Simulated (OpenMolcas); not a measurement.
## Run report: GePH4 (charge −1), single-point calculation (part 1 of 2)

The run: single-point calculation of GePH4, charge −1, SMILES [PH2][GeH2-]. Method and program: FNO-MP2/aug-pc-1, RHF (OpenMolcas 26.06).

The geometry comes from this level: GFN2-xTB.

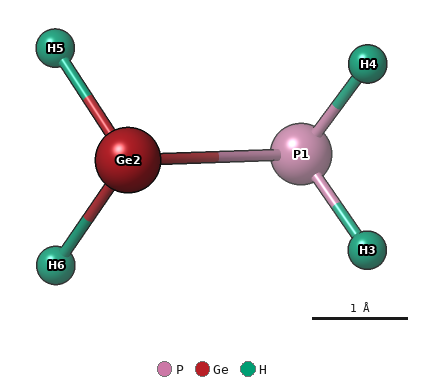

*The structure as given in the input (ball-and-stick view, seen on its broad side; atoms are numbered from 1 in the order of the input). Sticks mark near contacts.*

Bond lengths as drawn: Ge–H 1.65 Å, Ge–P 2.36 Å and H–P 1.38 Å.

**Input**
```
&GATEWAY
Coord
mol.xyz
Basis
aug-pc-1
Group
NoSym
RICD
aCD
&SEWARD
&SCF
Charge
-1
Iterations
67
Core
PrOrbitals
1 2
&MBPT2
FNOMP2
0.5
DoMP2
Frozen
14
```

**File mol.xyz**
```
6

P     -0.720450    -0.896490    -0.032470
Ge     0.869730     0.846830     0.028390
H     -0.086520    -1.653140     0.936400
H     -0.067380    -1.604580    -1.025200
H      0.009790     1.687950    -1.097840
H     -0.005170     1.619430     1.190720
```

Run on 1 thread of Arm Neoverse V2, 24 GiB of memory available, shared host.

Launched with:
```bash
export MOLCAS_MEM=1860
pymolcas calc.input > calc.log
```

**The program's output**
```
--- Start Module: gateway ---

                                              &GATEWAY

                       available to each process: 1.9 GB of memory, 1 thread

++    Symmetry information:
      ---------------------

                    Character Table for C1

                             E
                    a        1  x, y, xy, Rz, z, xz, Ry, yz, Rx, I
--

++    Basis set information:
      ----------------------

      Basis set label: P.AUG-PC-1.........

      Electronic valence basis set:
      ------------------
      Associated Effective Charge  15.000000 au
      Associated Actual Charge     15.000000 au
      Nuclear Model: Point charge

      Shell  nPrim  nBasis  Cartesian Spherical Contaminant
         s      12       5        X
         p       9       4        X
         d       2       2                 X

      Basis set label: GE.AUG-PC-1.........

      Electronic valence basis set:
      ------------------
      Associated Effective Charge  32.000000 au
      Associated Actual Charge     32.000000 au
      Nuclear Model: Point charge

      Shell  nPrim  nBasis  Cartesian Spherical Contaminant
         s      13       6        X
         p      11       5        X
         d       8       3                 X

      Basis set label: H.AUG-PC-1.........

      Electronic valence basis set:
      ------------------
      Associated Effective Charge   1.000000 au
      Associated Actual Charge      1.000000 au
      Nuclear Model: Point charge

      Shell  nPrim  nBasis  Cartesian Spherical Contaminant
         s       5       3        X
         p       2       2        X
--

++    Molecular structure info:
      -------------------------

                    ************************************************
                    **** Cartesian Coordinates / bohr, angstrom ****
                    ************************************************

     Center  Label                x              y              z                     x              y              z
        1      P1              -1.361453      -1.694121      -0.061359             -0.720450      -0.896490      -0.032470
        2      GE2              1.643552       1.600277       0.053649              0.869730       0.846830       0.028390
        3      H3              -0.163499      -3.123982       1.769540             -0.086520      -1.653140       0.936400
        4      H4              -0.127330      -3.032217      -1.937347             -0.067380      -1.604580      -1.025200
        5      H5               0.018500       3.189763      -2.074617              0.009790       1.687950      -1.097840
        6      H6              -0.009770       3.060279       2.250135             -0.005170       1.619430       1.190720

                    ***************************************
                    *    InterNuclear Distances / bohr    *
                    ***************************************

               1 P1            2 GE2           3 H3            4 H4            5 H5            6 H6
    1 P1       0.000000
    2 GE2      4.460531        0.000000
    3 H3       2.613769        5.341192        0.000000
    4 H4       2.613980        5.344164        3.708199        0.000000
    5 H5       5.459835        3.113965        7.394190        6.225202        0.000000
    6 H6       5.456590        3.112817        6.204812        7.393736        4.326782        0.000000

                    *******************************************
                    *    InterNuclear Distances / angstrom    *
                    *******************************************

               1 P1            2 GE2           3 H3            4 H4            5 H5            6 H6
    1 P1       0.000000
    2 GE2      2.360411        0.000000
    3 H3       1.383147        2.826437        0.000000
    4 H4       1.383259        2.828010        1.962294        0.000000
    5 H5       2.889220        1.647839        3.912837        3.294235        0.000000
    6 H6       2.887503        1.647232        3.283445        3.912597        2.289634        0.000000

                    **************************************
                    *    Valence Bond Angles / degree    *
                    **************************************
                          Atom centers                 Phi
                      3 H3       1 P1       4 H4        90.36
--

            Nuclear Potential Energy            158.21250008 au

--- Stop Module: gateway /rc=_RC_ALL_IS_WELL_ ---

--- Start Module: seward ---

                                              &SEWARD

                       available to each process: 1.9 GB of memory, 1 thread

               SEWARD will generate:
                  Multipole Moment integrals up to order  2
                  Kinetic Energy integrals
                  Nuclear Attraction integrals (point charge)
                  One-Electron Hamiltonian integrals
                  Velocity integrals
                  Orbital angular momentum around (  0.7256   0.6051   0.0190 )
                  Velocity quadrupole around (  0.7256   0.6051   0.0190 )
                  RI decomposed two-electron repulsion integrals stored Cholesky style
                   - aCD auxiliary basis
                   - CD Threshold:   1.00E-04

                   Integrals are discarded if absolute value <: 1.00E-14
                   Integral cutoff threshold is set to       <: 1.00E-16

            Nuclear Potential Energy            158.21250008 au

      Basis set specifications :
      Symmetry species         a
      Basis functions           99

--- Stop Module: seward /rc=_RC_ALL_IS_WELL_ ---
--- Module seward spent 1 second ---

--- Start Module: scf ---

                                                &SCF

                       available to each process: 1.9 GB of memory, 1 thread

++    Input section:
      --------------

      Header of the integral files:

      Cartesian coordinates in angstrom:
      -----------------------------------------------------
      No.  Label        X            Y            Z
      -----------------------------------------------------
       1   P1        -0.72045000  -0.89649000  -0.03247000
       2   GE2        0.86973000   0.84683000   0.02839000
       3   H3        -0.08652000  -1.65314000   0.93640000
       4   H4        -0.06738000  -1.60458000  -1.02520000
       5   H5         0.00979000   1.68795000  -1.09784000
       6   H6        -0.00517000   1.61943000   1.19072000
      -----------------------------------------------------
      Nuclear repulsion energy =  158.21250008
--

++    Orbital specifications:
      -----------------------

      Symmetry species               1
                                     a
      Frozen orbitals                0
      Aufbau                        26
      Start temperature = 0.500
      End temperature   = 0.010
      Temperature Factor= 0.460
      Deleted orbitals               0
      Total number of orbitals      99
      Number of basis functions     99
--

      Molecular charge                          -1.000

++    Optimization specifications:
      ----------------------------

      SCF Algorithm: LK-RI/DF
      LK screening threshold:                     4.50E-02
      Local-Exchange (LK) algorithm.
       - the density matrix is decomposed
      The actual AO density is used
      Number of density matrices in core                 5
      Maximum number of NDDO SCF iterations             67
      Maximum number of HF SCF iterations               67
      Threshold for SCF energy change             1.00E-09
      Threshold for density matrix                1.00E-04
      Threshold for Fock matrix                   1.50E-04
      Threshold for linear dependence             1.00E-09
      Threshold at which DIIS is turned on        1.50E-01
      Maximum depth in the DIIS procedure                5
      Maximum depth in the BFGS Hessian update          30
      Threshold at which QNR/C2DIIS is turned on  7.50E-02
      Threshold for Norm(delta) (QNR/C2DIIS)      1.00E-03
      All orbitals punched on: SCFORB
--

      Starting vectors from core diagonalization

++ Convergence information
                                   SCF        iterations: Energy and convergence statistics

Iter     Tot. SCF        One-elec.       Two-elec.     Energy      Max Dij or  Max Fij      DNorm      TNorm      AccCon     Time
         Energy          Energy          Energy        Change      Delta Norm                                                in Sec.

 The total and one-electron energies are shifted by a value of      2000. a.u.

   1  -402.686792250 -1792.308154657  1231.408862325   0.00E+00    2.19E-01*   4.73E+00*    5.57E+01   3.27E+02   None         0.
   2  -323.569141722 -1204.899121724   723.117479920   7.91E+01*   2.99E-01*   6.52E-01*    4.98E+02   2.52E+02   EDIIS        0.
   3  -413.626949925 -1636.218144876  1064.378694869  -9.01E+01*   3.89E-01*   3.63E-01*    1.27E+02   3.05E+02   EDIIS        0.
   4  -416.682279938 -1730.984351708  1156.089571687  -3.06E+00*   4.00E-01*   2.51E-01*    1.07E+01   3.18E+02   EDIIS        0.
   5  -417.462678593 -1667.967530018  1092.292351343  -7.80E-01*   1.36E-01*   1.28E-01*    4.74E+01   3.09E+02   EDIIS        0.
   6  -418.216792764 -1704.473880560  1128.044587714  -7.54E-01*   1.68E-01*   9.61E-02*    9.94E+00   3.15E+02   EDIIS        0.
   7  -418.291829377 -1693.936648561  1117.432319103  -7.50E-02*   5.64E-02*   4.67E-02*    9.82E+00   3.13E+02   EDIIS        0.
   8  -418.303418548 -1698.052380099  1121.536461469  -1.16E-02*   2.47E-02*   1.90E-02*    9.82E+00   3.14E+02   EDIIS        0.
   9  -418.305345938 -1696.464307100  1119.946461079  -1.93E-03*   9.06E-03*   7.09E-03*    9.82E+00   3.13E+02   EDIIS        0.

       Fermi aufbau procedure completed!
      nOcc=   26

  10  -418.305661382 -1697.075592671  1120.557431206  -3.15E-04*   2.56E-03*   2.00E-03*    9.82E+00   3.13E+02   c2DIIS       0.
  11  -418.305716753 -1696.907824089  1120.389607253  -5.54E-05*   2.19E-03*   2.83E-04*    9.82E+00   3.13E+02   QNRc2DIIS    0.
  12  -418.305723766 -1696.915924623  1120.397700774  -7.01E-06*   2.14E-03*   1.46E-04     9.82E+00   3.13E+02   QNRc2DIIS    0.
  13  -418.305725950 -1696.914264596  1120.396038564  -2.18E-06*   1.17E-04    2.13E-05     9.82E+00   3.13E+02   QNRc2DIIS    0.
  14  -418.305725975 -1696.916944084  1120.398718027  -2.50E-08*   1.19E-04    9.44E-06     9.82E+00   3.13E+02   QNRc2DIIS    0.
  15  -418.305725981 -1696.916938740  1120.398712677  -6.09E-09*   1.36E-05    1.00E-06     9.82E+00   3.13E+02   QNRc2DIIS    0.
  16  -418.305725981 -1696.916877612  1120.398651549  -9.37E-11    1.52E-06    2.07E-07     9.82E+00   3.13E+02   QNRc2DIIS    0.

       Convergence after  16 Iterations
--

 *****************************************************************************************************************************
 *                                             SCF/KS-DFT Program, Final results                                             *
 *                                                       Final Results                                                       *
 *****************************************************************************************************************************

::    Total SCF energy                              -2418.3057259807
      One-electron energy                           -3696.9168776117
      Two-electron energy                            1120.3986515488
      Nuclear repulsion energy                        158.2125000822
      Kinetic energy (interpolated)                  2420.7093310323
      Virial theorem                                    0.9990070658
      Total spin, S(S+1)                                0.0000000000
      Total spin, S                                     0.0000000000
      Max non-diagonal density matrix element           0.0000010265
      Max non-diagonal Fock matrix element              0.0000000392

      All orbitals with orbital energies smaller than  E(LUMO)+0.5 are printed

++    Molecular orbitals:
      -------------------

      Title: SCF orbitals

      Molecular orbitals for symmetry species 1: a

      Basis set list:
        1 P1     1s                 21 P1     *d1-               41 GE2    4py                61 GE2    3d2+               81 H4     *pz
        2 P1     2s                 22 P1     *d0                42 GE2    *py                62 GE2    *d2+               82 H5     1s
        3 P1     3s                 23 P1     *d0                43 GE2    *py                63 GE2    *d2+               83 H5     *s
        4 P1     *s                 24 P1     *d1+               44 GE2    2pz                64 H3     1s                 84 H5     *s
        5 P1     *s                 25 P1     *d1+               45 GE2    3pz                65 H3     *s                 85 H5     *px
        6 P1     2px                26 P1     *d2+               46 GE2    4pz                66 H3     *s                 86 H5     *px
        7 P1     3px                27 P1     *d2+               47 GE2    *pz                67 H3     *px                87 H5     *py
        8 P1     *px                28 GE2    1s                 48 GE2    *pz                68 H3     *px                88 H5     *py
        9 P1     *px                29 GE2    2s                 49 GE2    3d2-               69 H3     *py                89 H5     *pz
       10 P1     2py                30 GE2    3s                 50 GE2    *d2-               70 H3     *py                90 H5     *pz
       11 P1     3py                31 GE2    4s                 51 GE2    *d2-               71 H3     *pz                91 H6     1s
       12 P1     *py                32 GE2    *s                 52 GE2    3d1-               72 H3     *pz                92 H6     *s
       13 P1     *py                33 GE2    *s                 53 GE2    *d1-               73 H4     1s                 93 H6     *s
       14 P1     2pz                34 GE2    2px                54 GE2    *d1-               74 H4     *s                 94 H6     *px
       15 P1     3pz                35 GE2    3px                55 GE2    3d0                75 H4     *s                 95 H6     *px
       16 P1     *pz                36 GE2    4px                56 GE2    *d0                76 H4     *px                96 H6     *py
       17 P1     *pz                37 GE2    *px                57 GE2    *d0                77 H4     *px                97 H6     *py
       18 P1     *d2-               38 GE2    *px                58 GE2    3d1+               78 H4     *py                98 H6     *pz
       19 P1     *d2-               39 GE2    2py                59 GE2    *d1+               79 H4     *py                99 H6     *pz
       20 P1     *d1-               40 GE2    3py                60 GE2    *d1+               80 H4     *pz

  Index Energy  Occupation Coefficients ...

    1 -404.9012    2.0000         28 GE2    1s     ( 1.000),

    2  -79.7052    2.0000          1 P1     1s     ( 1.003),

    3  -51.8589    2.0000         29 GE2    2s     ( 1.002),

    4  -45.9519    2.0000         39 GE2    2py    ( 0.947),

    5  -45.9518    2.0000         44 GE2    2pz    ( 1.000),

    6  -45.9512    2.0000         34 GE2    2px    ( 0.947),

    7   -7.2790    2.0000          2 P1     2s     ( 1.039),

    8   -6.9519    2.0000         30 GE2    3s     ( 1.010),

    9   -5.1776    2.0000         14 P1     2pz    ( 0.997),

   10   -5.1769    2.0000         10 P1     2py    ( 0.946),

   11   -5.1757    2.0000          6 P1     2px    ( 0.946),

   12   -4.9284    2.0000         40 GE2    3py    ( 0.945),

   13   -4.9275    2.0000         45 GE2    3pz    ( 1.000),

   14   -4.9247    2.0000         35 GE2    3px    ( 0.945),

   15   -1.4035    2.0000         49 GE2    3d2-   (-0.656),    55 GE2    3d0    ( 0.700),

   16   -1.4020    2.0000         52 GE2    3d1-   ( 0.996),

   17   -1.3988    2.0000         58 GE2    3d1+   ( 0.997),

   18   -1.3983    2.0000         49 GE2    3d2-   ( 0.625),    61 GE2    3d2+   ( 0.726),

   19   -1.3954    2.0000         49 GE2    3d2-   ( 0.426),    55 GE2    3d0    ( 0.653),    61 GE2    3d2+   (-0.629),

   20   -0.6676    2.0000          3 P1     3s     ( 0.345),     4 P1     *s     ( 0.448),

   21   -0.4588    2.0000         31 GE2    4s     ( 0.271),    32 GE2    *s     ( 0.470),

   22   -0.3466    2.0000         15 P1     3pz    ( 0.347),    16 P1     *pz    ( 0.286),    64 H3     1s     ( 0.323),    73 H4     1s     (-0.322),

   23   -0.2378    2.0000          3 P1     3s     (-0.197),     4 P1     *s     (-0.362),     7 P1     3px    ( 0.257),     8 P1     *px    ( 0.262),
                                  11 P1     3py    (-0.282),    12 P1     *py    (-0.242),    64 H3     1s     ( 0.190),    73 H4     1s     ( 0.191),

   24   -0.2136    2.0000         46 GE2    4pz    ( 0.225),    47 GE2    *pz    ( 0.347),    82 H5     1s     (-0.307),    91 H6     1s     ( 0.306),

   25   -0.1852    2.0000          7 P1     3px    (-0.261),     8 P1     *px    (-0.273),    11 P1     3py    (-0.218),    12 P1     *py    (-0.201),
                                  41 GE2    4py    ( 0.213),    42 GE2    *py    ( 0.305),    82 H5     1s     ( 0.176),    91 H6     1s     ( 0.176),

   26   -0.0903    2.0000          7 P1     3px    ( 0.239),     8 P1     *px    ( 0.304),    32 GE2    *s     (-0.433),    36 GE2    4px    (-0.256),
                                  37 GE2    *px    (-0.412),
```

Cost: the OpenMolcas run behind this (6 atoms in its input) needed 5.1 s of wall time on one thread of Arm Neoverse V2. The machine was shared, so the time is rough.
